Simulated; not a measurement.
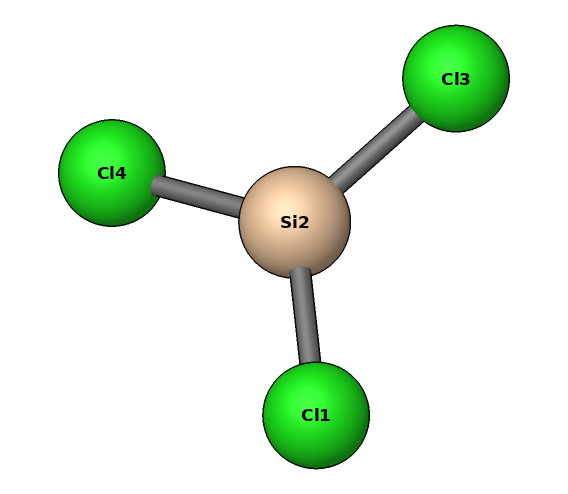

The questions are on Mulliken charges. State: charge +1, singlet. The geometry was computed by an optimisation with PBE0-D4/def2-TZVP. No frequency run is at hand to confirm it as a minimum. Properties computed with RKS PBE0-D4/def2-TZVP.

List the Mulliken charges.

```tsv
atom	value (e)
Cl1	0.10
Si2	0.71
Cl3	0.10
Cl4	0.10
```

Mulliken values depend strongly on the basis set and can even reverse the polarity of a bond.

The PBE0-D4/def2-TZVP relaxation behind this (4 atoms in its input) needed 12 s on 2 threads of Arm Neoverse V1. The host was shared, so the time is rough. The program was a development build.
